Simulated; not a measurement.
## Molecular dynamics, with input and output: CH₆Si (part 1 of 4)

System: CH₆Si.
Method: RKS PBE-D4/def2-SVP.

It belongs to a series of runs on one base structure; here: dynamics from the last frame of an earlier run. Figures and captions count atoms from 1; the log counts them from 0 in places.

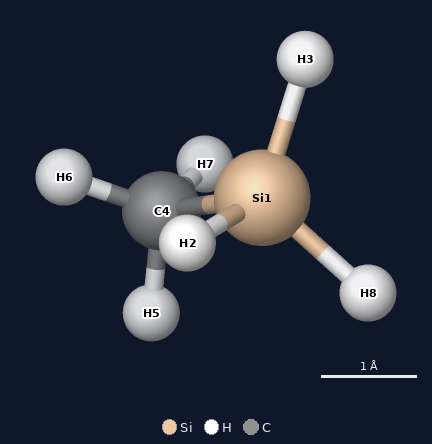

Fig. 1: The starting structure (ball-and-stick view, seen at a tilt; atoms are numbered from 1 in the order of the input). Bond lengths as drawn: C–H 1.09 to 1.13 Å, C–Si 1.87 Å and H–Si 1.50 to 1.54 Å.

The input:
```yaml
crystal:
  periodic: [false, false, false]
  atoms:
    - { symbol: Si, position_ang: [0.020656, 0.005795, -0.035647] }
    - { symbol: H, position_ang: [-0.054847, -0.084781, 1.460401] }
    - { symbol: H, position_ang: [1.478, 0.115462, -0.511484] }
    - { symbol: C, position_ang: [-0.939113, 1.501607, -0.604558] }
    - { symbol: H, position_ang: [-2.05889, 1.335888, -0.544844] }
    - { symbol: H, position_ang: [-0.706809, 2.345362, 0.090714] }
    - { symbol: H, position_ang: [-0.777139, 1.719161, -1.665069] }
    - { symbol: H, position_ang: [-0.692601, -1.241414, -0.468665] }
basis:
  gaussian: { orbitals: def2-SVP }
hamiltonian:
  xc: pbe
  dispersion: d4
md:
  timestep: 0.25
  n_steps: 100
  ensemble: nvt_langevin
  temperature: 700.0
  initial_velocities: maxwell_boltzmann
  seed: 297880
  friction: 0.05
```

Run as:
```bash
dft run input.yaml --threads 1 --pin off --max-ram 2048MiB --backend cpu --events-out ev --progress --plain --runs-dir out
```

What the program printed:
```
Engine: dft, x86_64-unknown-linux-gnu
Functional definition: PBE
  parameter kappa = 0.804
  parameter beta = 0.06672455060314922
  exchange = pbe_x(kappa = kappa, mu = beta*pi^2/3)
  correlation = pbe_c(beta = beta)
702 factors; their error is unknown
mean field evaluation 1: about -8996.8052 eV, gradient 4.9e1 eV
mean field evaluation 2: about -8988.2437 eV, gradient 7.0e1 eV
mean field evaluation 4: about -9003.0206 eV, gradient 1.2e0 eV
mean field evaluation 8: about -9002.9811 eV, gradient 1.5e-1 eV
mean field -9002.98116225 eV, -330.8534552727 hartree, gradient 4.4e-5 eV, S^2 0.000000; 0 other end points of the search recorded, 0 dependent functions left out
the calculation of the forces begins
reference -9002.98119355 eV, -330.8534564232 hartree; 13, 13 occupied and 49, 49 virtual orbitals, 702 factors
md step     0: t =     0.00 fs  T =   612.5 K  F+E_penalty+E_count = -9003.08322147 eV  E_kin = 0.633374 eV  (22 SCF iters)
these checks for a lower state are left out or cut short: starts, cluster_reference, orbital_swaps, neighbouring_geometries, increment
702 factors; their error is unknown
mean field evaluation 16: about -9003.0063 eV, gradient 5.7e-1 eV
mean field -9002.96128175 eV, -330.8527246781 hartree, gradient 1.6e-5 eV, S^2 0.000000; 0 other end points of the search recorded, 0 dependent functions left out
the calculation of the forces begins
reference -9002.96131308 eV, -330.8527258295 hartree; 13, 13 occupied and 49, 49 virtual orbitals, 702 factors
md step     1: t =     0.25 fs  T =   599.6 K  F+E_penalty+E_count = -9003.06337737 eV  E_kin = 0.620011 eV  (25 SCF iters)
[... from here on the SCF iterations and repeated set-up lines of each step are left out, up to the last step ...]
md step     2: t =     0.50 fs  T =   569.8 K  F+E_penalty+E_count = -9003.03947145 eV  E_kin = 0.589185 eV  (25 SCF iters)
md step     3: t =     0.75 fs  T =   489.1 K  F+E_penalty+E_count = -9003.01158985 eV  E_kin = 0.505807 eV  (25 SCF iters)
md step     4: t =     1.00 fs  T =   471.5 K  F+E_penalty+E_count = -9002.98022577 eV  E_kin = 0.487529 eV  (25 SCF iters)
md step     5: t =     1.25 fs  T =   426.0 K  F+E_penalty+E_count = -9002.94493086 eV  E_kin = 0.440566 eV  (25 SCF iters)
md step     6: t =     1.50 fs  T =   435.1 K  F+E_penalty+E_count = -9002.90634721 eV  E_kin = 0.449907 eV  (25 SCF iters)
md step     7: t =     1.75 fs  T =   412.6 K  F+E_penalty+E_count = -9002.86476394 eV  E_kin = 0.426615 eV  (25 SCF iters)
md step     8: t =     2.00 fs  T =   323.8 K  F+E_penalty+E_count = -9002.82665177 eV  E_kin = 0.334850 eV  (26 SCF iters)
md step     9: t =     2.25 fs  T =   302.9 K  F+E_penalty+E_count = -9002.79219347 eV  E_kin = 0.313211 eV  (26 SCF iters)
md step    10: t =     2.50 fs  T =   264.2 K  F+E_penalty+E_count = -9002.76214540 eV  E_kin = 0.273175 eV  (26 SCF iters)
md step    11: t =     2.75 fs  T =   270.6 K  F+E_penalty+E_count = -9002.74024089 eV  E_kin = 0.279784 eV  (27 SCF iters)
md step    12: t =     3.00 fs  T =   257.7 K  F+E_penalty+E_count = -9002.72470940 eV  E_kin = 0.266469 eV  (20 SCF iters)
md step    13: t =     3.25 fs  T =   251.4 K  F+E_penalty+E_count = -9002.71388797 eV  E_kin = 0.259922 eV  (20 SCF iters)
md step    14: t =     3.50 fs  T =   286.8 K  F+E_penalty+E_count = -9002.70548434 eV  E_kin = 0.296603 eV  (20 SCF iters)
md step    15: t =     3.75 fs  T =   310.2 K  F+E_penalty+E_count = -9002.69835726 eV  E_kin = 0.320763 eV  (20 SCF iters)
md step    16: t =     4.00 fs  T =   345.4 K  F+E_penalty+E_count = -9002.69033218 eV  E_kin = 0.357220 eV  (20 SCF iters)
md step    17: t =     4.25 fs  T =   404.6 K  F+E_penalty+E_count = -9002.68373406 eV  E_kin = 0.418398 eV  (26 SCF iters)
md step    18: t =     4.50 fs  T =   372.8 K  F+E_penalty+E_count = -9002.68253698 eV  E_kin = 0.385550 eV  (23 SCF iters)
md step    19: t =     4.75 fs  T =   457.2 K  F+E_penalty+E_count = -9002.68799177 eV  E_kin = 0.472827 eV  (26 SCF iters)
md step    20: t =     5.00 fs  T =   484.2 K  F+E_penalty+E_count = -9002.69909910 eV  E_kin = 0.500681 eV  (26 SCF iters)
md step    21: t =     5.25 fs  T =   495.3 K  F+E_penalty+E_count = -9002.71272372 eV  E_kin = 0.512144 eV  (25 SCF iters)
md step    22: t =     5.50 fs  T =   511.5 K  F+E_penalty+E_count = -9002.72627086 eV  E_kin = 0.528921 eV  (25 SCF iters)
md step    23: t =     5.75 fs  T =   506.4 K  F+E_penalty+E_count = -9002.74174222 eV  E_kin = 0.523685 eV  (25 SCF iters)
md step    24: t =     6.00 fs  T =   512.8 K  F+E_penalty+E_count = -9002.76140326 eV  E_kin = 0.530264 eV  (25 SCF iters)
md step    25: t =     6.25 fs  T =   563.4 K  F+E_penalty+E_count = -9002.78320526 eV  E_kin = 0.582582 eV  (25 SCF iters)
md step    26: t =     6.50 fs  T =   561.7 K  F+E_penalty+E_count = -9002.80605532 eV  E_kin = 0.580881 eV  (26 SCF iters)
md step    27: t =     6.75 fs  T =   573.8 K  F+E_penalty+E_count = -9002.82983335 eV  E_kin = 0.593374 eV  (26 SCF iters)
md step    28: t =     7.00 fs  T =   592.1 K  F+E_penalty+E_count = -9002.85236887 eV  E_kin = 0.612250 eV  (26 SCF iters)
md step    29: t =     7.25 fs  T =   624.0 K  F+E_penalty+E_count = -9002.87164576 eV  E_kin = 0.645274 eV  (26 SCF iters)
md step    30: t =     7.50 fs  T =   679.1 K  F+E_penalty+E_count = -9002.88511315 eV  E_kin = 0.702262 eV  (26 SCF iters)
md step    31: t =     7.75 fs  T =   707.5 K  F+E_penalty+E_count = -9002.89207821 eV  E_kin = 0.731577 eV  (26 SCF iters)
md step    32: t =     8.00 fs  T =   697.7 K  F+E_penalty+E_count = -9002.89353040 eV  E_kin = 0.721480 eV  (26 SCF iters)
md step    33: t =     8.25 fs  T =   673.1 K  F+E_penalty+E_count = -9002.89190649 eV  E_kin = 0.696039 eV  (26 SCF iters)
md step    34: t =     8.50 fs  T =   702.4 K  F+E_penalty+E_count = -9002.88748198 eV  E_kin = 0.726324 eV  (26 SCF iters)
md step    35: t =     8.75 fs  T =   743.3 K  F+E_penalty+E_count = -9002.87513881 eV  E_kin = 0.768658 eV  (26 SCF iters)
md step    36: t =     9.00 fs  T =   776.2 K  F+E_penalty+E_count = -9002.85561620 eV  E_kin = 0.802676 eV  (23 SCF iters)
md step    37: t =     9.25 fs  T =   710.7 K  F+E_penalty+E_count = -9002.83193542 eV  E_kin = 0.734901 eV  (26 SCF iters)
md step    38: t =     9.50 fs  T =   671.2 K  F+E_penalty+E_count = -9002.80549194 eV  E_kin = 0.694103 eV  (26 SCF iters)
md step    39: t =     9.75 fs  T =   678.4 K  F+E_penalty+E_count = -9002.77786563 eV  E_kin = 0.701506 eV  (26 SCF iters)
md step    40: t =    10.00 fs  T =   626.9 K  F+E_penalty+E_count = -9002.75118419 eV  E_kin = 0.648266 eV  (26 SCF iters)
md step    41: t =    10.25 fs  T =   568.2 K  F+E_penalty+E_count = -9002.72652261 eV  E_kin = 0.587591 eV  (26 SCF iters)
md step    42: t =    10.50 fs  T =   506.7 K  F+E_penalty+E_count = -9002.70105240 eV  E_kin = 0.523919 eV  (26 SCF iters)
md step    43: t =    10.75 fs  T =   490.1 K  F+E_penalty+E_count = -9002.67644063 eV  E_kin = 0.506826 eV  (26 SCF iters)
md step    44: t =    11.00 fs  T =   497.5 K  F+E_penalty+E_count = -9002.65676903 eV  E_kin = 0.514484 eV  (26 SCF iters)
md step    45: t =    11.25 fs  T =   450.0 K  F+E_penalty+E_count = -9002.64306344 eV  E_kin = 0.465358 eV  (26 SCF iters)
md step    46: t =    11.50 fs  T =   415.0 K  F+E_penalty+E_count = -9002.63392750 eV  E_kin = 0.429128 eV  (26 SCF iters)
md step    47: t =    11.75 fs  T =   445.2 K  F+E_penalty+E_count = -9002.63082645 eV  E_kin = 0.460345 eV  (26 SCF iters)
md step    48: t =    12.00 fs  T =   404.0 K  F+E_penalty+E_count = -9002.63601636 eV  E_kin = 0.417735 eV  (26 SCF iters)
md step    49: t =    12.25 fs  T =   494.3 K  F+E_penalty+E_count = -9002.64901044 eV  E_kin = 0.511162 eV  (26 SCF iters)
md step    50: t =    12.50 fs  T =   531.3 K  F+E_penalty+E_count = -9002.66651574 eV  E_kin = 0.549385 eV  (26 SCF iters)
md step    51: t =    12.75 fs  T =   591.3 K  F+E_penalty+E_count = -9002.68520108 eV  E_kin = 0.611410 eV  (26 SCF iters)
md step    52: t =    13.00 fs  T =   624.8 K  F+E_penalty+E_count = -9002.70268937 eV  E_kin = 0.646130 eV  (26 SCF iters)
md step    53: t =    13.25 fs  T =   659.3 K  F+E_penalty+E_count = -9002.71535951 eV  E_kin = 0.681746 eV  (26 SCF iters)
md step    54: t =    13.50 fs  T =   672.3 K  F+E_penalty+E_count = -9002.72136979 eV  E_kin = 0.695238 eV  (23 SCF iters)
md step    55: t =    13.75 fs  T =   695.3 K  F+E_penalty+E_count = -9002.72297279 eV  E_kin = 0.718971 eV  (26 SCF iters)
md step    56: t =    14.00 fs  T =   581.2 K  F+E_penalty+E_count = -9002.72217539 eV  E_kin = 0.600959 eV  (26 SCF iters)
md step    57: t =    14.25 fs  T =   664.9 K  F+E_penalty+E_count = -9002.71786435 eV  E_kin = 0.687608 eV  (26 SCF iters)
md step    58: t =    14.50 fs  T =   611.7 K  F+E_penalty+E_count = -9002.70975197 eV  E_kin = 0.632590 eV  (26 SCF iters)
md step    59: t =    14.75 fs  T =   586.7 K  F+E_penalty+E_count = -9002.70251719 eV  E_kin = 0.606704 eV  (26 SCF iters)
md step    60: t =    15.00 fs  T =   635.2 K  F+E_penalty+E_count = -9002.69620696 eV  E_kin = 0.656837 eV  (26 SCF iters)
md step    61: t =    15.25 fs  T =   617.0 K  F+E_penalty+E_count = -9002.69111336 eV  E_kin = 0.638057 eV  (26 SCF iters)
md step    62: t =    15.50 fs  T =   586.1 K  F+E_penalty+E_count = -9002.68760123 eV  E_kin = 0.606068 eV  (26 SCF iters)
md step    63: t =    15.75 fs  T =   661.8 K  F+E_penalty+E_count = -9002.68538782 eV  E_kin = 0.684326 eV  (26 SCF iters)
md step    64: t =    16.00 fs  T =   646.7 K  F+E_penalty+E_count = -9002.68538514 eV  E_kin = 0.668781 eV  (26 SCF iters)
md step    65: t =    16.25 fs  T =   629.3 K  F+E_penalty+E_count = -9002.68371999 eV  E_kin = 0.650757 eV  (26 SCF iters)
md step    66: t =    16.50 fs  T =   605.0 K  F+E_penalty+E_count = -9002.68036281 eV  E_kin = 0.625588 eV  (26 SCF iters)
md step    67: t =    16.75 fs  T =   616.2 K  F+E_penalty+E_count = -9002.67484026 eV  E_kin = 0.637209 eV  (26 SCF iters)
md step    68: t =    17.00 fs  T =   597.8 K  F+E_penalty+E_count = -9002.66351885 eV  E_kin = 0.618181 eV  (26 SCF iters)
md step    69: t =    17.25 fs  T =   531.2 K  F+E_penalty+E_count = -9002.64777159 eV  E_kin = 0.549317 eV  (26 SCF iters)
md step    70: t =    17.50 fs  T =   582.8 K  F+E_penalty+E_count = -9002.62755269 eV  E_kin = 0.602685 eV  (26 SCF iters)
md step    71: t =    17.75 fs  T =   577.7 K  F+E_penalty+E_count = -9002.60503309 eV  E_kin = 0.597385 eV  (26 SCF iters)
md step    72: t =    18.00 fs  T =   524.0 K  F+E_penalty+E_count = -9002.58694462 eV  E_kin = 0.541826 eV  (23 SCF iters)
md step    73: t =    18.25 fs  T =   488.0 K  F+E_penalty+E_count = -9002.58016972 eV  E_kin = 0.504643 eV  (26 SCF iters)
md step    74: t =    18.50 fs  T =   462.3 K  F+E_penalty+E_count = -9002.58195958 eV  E_kin = 0.478025 eV  (26 SCF iters)
md step    75: t =    18.75 fs  T =   498.6 K  F+E_penalty+E_count = -9002.58495617 eV  E_kin = 0.515639 eV  (26 SCF iters)
md step    76: t =    19.00 fs  T =   557.3 K  F+E_penalty+E_count = -9002.58913213 eV  E_kin = 0.576331 eV  (26 SCF iters)
md step    77: t =    19.25 fs  T =   495.8 K  F+E_penalty+E_count = -9002.59860949 eV  E_kin = 0.512719 eV  (26 SCF iters)
md step    78: t =    19.50 fs  T =   527.8 K  F+E_penalty+E_count = -9002.61511475 eV  E_kin = 0.545740 eV  (26 SCF iters)
md step    79: t =    19.75 fs  T =   587.8 K  F+E_penalty+E_count = -9002.63745049 eV  E_kin = 0.607850 eV  (26 SCF iters)
md step    80: t =    20.00 fs  T =   634.2 K  F+E_penalty+E_count = -9002.66192546 eV  E_kin = 0.655803 eV  (26 SCF iters)
md step    81: t =    20.25 fs  T =   705.5 K  F+E_penalty+E_count = -9002.68592141 eV  E_kin = 0.729570 eV  (26 SCF iters)
md step    82: t =    20.50 fs  T =   694.6 K  F+E_penalty+E_count = -9002.70499697 eV  E_kin = 0.718224 eV  (26 SCF iters)
md step    83: t =    20.75 fs  T =   704.7 K  F+E_penalty+E_count = -9002.71958759 eV  E_kin = 0.728727 eV  (26 SCF iters)
md step    84: t =    21.00 fs  T =   693.3 K  F+E_penalty+E_count = -9002.73047472 eV  E_kin = 0.716927 eV  (26 SCF iters)
md step    85: t =    21.25 fs  T =   662.7 K  F+E_penalty+E_count = -9002.73143989 eV  E_kin = 0.685299 eV  (26 SCF iters)
md step    86: t =    21.50 fs  T =   654.7 K  F+E_penalty+E_count = -9002.72203770 eV  E_kin = 0.677061 eV  (26 SCF iters)
md step    87: t =    21.75 fs  T =   690.0 K  F+E_penalty+E_count = -9002.70523034 eV  E_kin = 0.713467 eV  (26 SCF iters)
md step    88: t =    22.00 fs  T =   643.0 K  F+E_penalty+E_count = -9002.68052878 eV  E_kin = 0.664877 eV  (26 SCF iters)
md step    89: t =    22.25 fs  T =   658.7 K  F+E_penalty+E_count = -9002.64730534 eV  E_kin = 0.681142 eV  (26 SCF iters)
md step    90: t =    22.50 fs  T =   622.6 K  F+E_penalty+E_count = -9002.60566706 eV  E_kin = 0.643815 eV  (23 SCF iters)
md step    91: t =    22.75 fs  T =   560.7 K  F+E_penalty+E_count = -9002.56216136 eV  E_kin = 0.579859 eV  (26 SCF iters)
md step    92: t =    23.00 fs  T =   585.6 K  F+E_penalty+E_count = -9002.52283069 eV  E_kin = 0.605605 eV  (26 SCF iters)
md step    93: t =    23.25 fs  T =   490.6 K  F+E_penalty+E_count = -9002.49026157 eV  E_kin = 0.507330 eV  (26 SCF iters)
md step    94: t =    23.50 fs  T =   500.2 K  F+E_penalty+E_count = -9002.46910556 eV  E_kin = 0.517225 eV  (26 SCF iters)
md step    95: t =    23.75 fs  T =   515.5 K  F+E_penalty+E_count = -9002.45642901 eV  E_kin = 0.533098 eV  (26 SCF iters)
md step    96: t =    24.00 fs  T =   504.7 K  F+E_penalty+E_count = -9002.44591740 eV  E_kin = 0.521913 eV  (26 SCF iters)
md step    97: t =    24.25 fs  T =   519.5 K  F+E_penalty+E_count = -9002.43791959 eV  E_kin = 0.537206 eV  (26 SCF iters)
md step    98: t =    24.50 fs  T =   549.5 K  F+E_penalty+E_count = -9002.43678861 eV  E_kin = 0.568247 eV  (26 SCF iters)
md step    99: t =    24.75 fs  T =   535.8 K  F+E_penalty+E_count = -9002.44259624 eV  E_kin = 0.554078 eV  (26 SCF iters)
these checks for a lower state are left out or cut short: starts, cluster_reference, orbital_swaps, neighbouring_geometries, increment
702 factors; their error is unknown
mean field -9002.34953409 eV, -330.8302433662 hartree, gradient 1.9e-5 eV, S^2 0.000000; 0 other end points of the search recorded, 0 dependent functions left out
the calculation of the forces begins
reference -9002.34956499 eV, -330.8302445018 hartree; 13, 13 occupied and 49, 49 virtual orbitals, 702 factors
702 factors; their error is unknown
mean field evaluation 800: about -9002.3495 eV, gradient 4.5e-4 eV
mean field -9002.34953409 eV, -330.8302433662 hartree, gradient 1.9e-5 eV, S^2 0.000000; 1 other end points of the search recorded, 0 dependent functions left out
the calculation of the forces begins
reference -9002.34956499 eV, -330.8302445018 hartree; 13, 13 occupied and 49, 49 virtual orbitals, 702 factors
md step   100: t =    25.00 fs  T =   547.8 K  F+E_penalty+E_count = -9002.45106161 eV  E_kin = 0.566477 eV  (24 SCF iters)
```

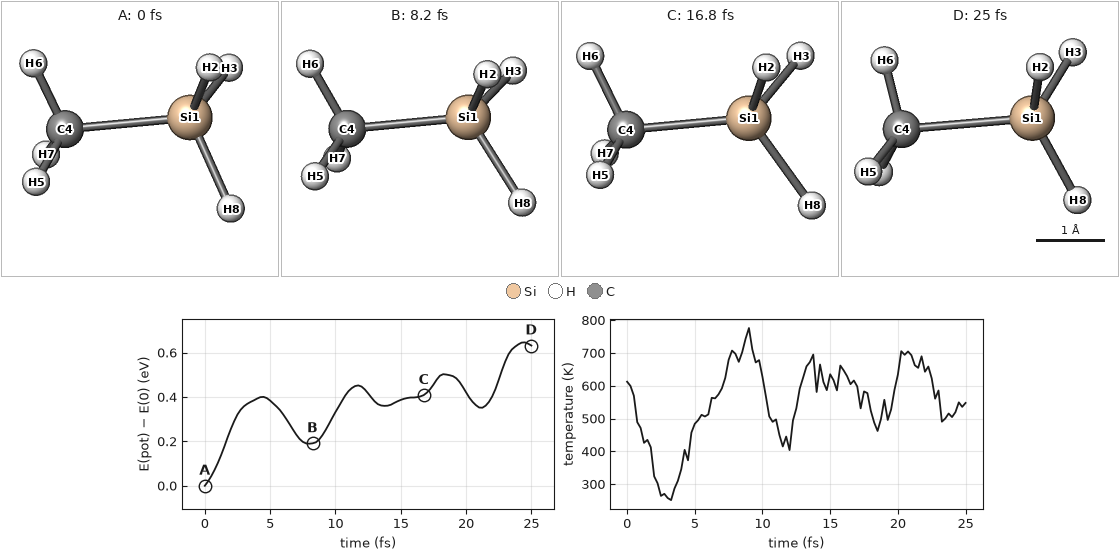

Fig. 2: Frames of the molecular dynamics (ball-and-stick, seen at a tilt) above the curves, on which the letters mark them. The trajectory kept here has 101 frames over 25 fs. The temperature starts at 612 K, ranges from 251 to 776 K and averages 595 K over the second half. The potential energy ends 0.632 eV above its first value. After an unweighted best fit of the last frame on the first, the root-mean-square displacement is 0.29 Å, and H8 has moved furthest (0.48 Å).

```
Total energy: -9002.45109251 eV, -330.8339755693 hartree
Atom 0 at     0.034187    -0.015323    -0.082672 Å, force    -0.162172     1.910837    -0.518869 eV/Å
Atom 1 at     0.035597     0.022047     1.386278 Å, force    -0.310068    -0.762467     0.712960 eV/Å
Atom 2 at     1.488196     0.162431    -0.360230 Å, force     0.306757     0.374376    -0.203793 eV/Å
Atom 3 at    -1.027184     1.562441    -0.507351 Å, force    -0.712496    -2.175949    -3.545737 eV/Å
Atom 4 at    -2.084945     1.515684    -0.226964 Å, force    -0.287055    -0.283957     0.731400 eV/Å
Atom 5 at    -0.504583     2.265173     0.083834 Å, force     0.646195     2.019845     0.396043 eV/Å
Atom 6 at    -1.188936     1.719432    -1.707802 Å, force     1.117312     0.164076     2.536110 eV/Å
Atom 7 at    -0.268341    -1.104010    -0.985393 Å, force    -0.598473    -1.246762    -0.108112 eV/Å
Dipole moment:    -0.127185     0.019763     0.002418 e Å
```

Trajectory as extended XYZ (Å, eV, eV/Å), 90 of the 101 frames kept, from step=0 to step=100:
```
8
Properties=species:S:1:pos:R:3:forces:R:3 step=0 time_fs=0.0 energy=-9003.08322 temperature=612.5
Si    0.0207    0.0058   -0.0356    0.1662  -0.2364   0.1127
H    -0.0548   -0.0848    1.4604    0.2223   0.0930   0.1454
H     1.4780    0.1155   -0.5115   -0.4789  -0.2239   0.1856
C    -0.9391    1.5016   -0.6046   -1.2535   0.1317   0.5174
H    -2.0589    1.3359   -0.5448    0.6907  -0.0462   0.2206
H    -0.7068    2.3454    0.0907    0.0220   0.0398  -0.5720
H    -0.7771    1.7192   -1.6651    0.3932   0.4223  -0.3065
H    -0.6926   -1.2414   -0.4687    0.2381  -0.1803  -0.3032
8
Properties=species:S:1:pos:R:3:forces:R:3 step=1 time_fs=0.2 energy=-9003.06338 temperature=599.6
Si    0.0206    0.0063   -0.0365    0.3681  -0.1884   0.0391
H    -0.0634   -0.0925    1.4540    0.2475   0.1028   0.2315
H     1.4904    0.1223   -0.5182   -0.6666  -0.2445   0.2566
C    -0.9392    1.5008   -0.6020   -1.2130   0.0659   0.5322
H    -2.0547    1.3386   -0.5469    0.5469  -0.0981   0.2468
H    -0.7134    2.3432    0.0912    0.0754   0.1266  -0.5214
H    -0.7790    1.7100   -1.6606    0.4332   0.4823  -0.4297
H    -0.6907   -1.2381   -0.4649    0.2084  -0.2466  -0.3550
8
Properties=species:S:1:pos:R:3:forces:R:3 step=2 time_fs=0.5 energy=-9003.03947 temperature=569.8
Si    0.0205    0.0066   -0.0374    0.5648  -0.1330  -0.0200
H    -0.0717   -0.1006    1.4481    0.2714   0.1123   0.3099
H     1.5030    0.1282   -0.5248   -0.8435  -0.2621   0.3238
C    -0.9396    1.4999   -0.5995   -1.1589   0.0124   0.5295
H    -2.0509    1.3412   -0.5485    0.4044  -0.1479   0.2673
H    -0.7201    2.3420    0.0908    0.1265   0.2023  -0.4738
H    -0.7800    1.7008   -1.6569    0.4630   0.5333  -0.5281
H    -0.6873   -1.2353   -0.4614    0.1723  -0.3173  -0.4086
```

Run time: the PBE-D4/def2-SVP dynamics run behind this (8 atoms in its input) took 84 s of wall time on one thread of AMD EPYC 7B13 (Zen 3), with a peak memory of 0.12 GiB. The host was shared, and the program was a development build.
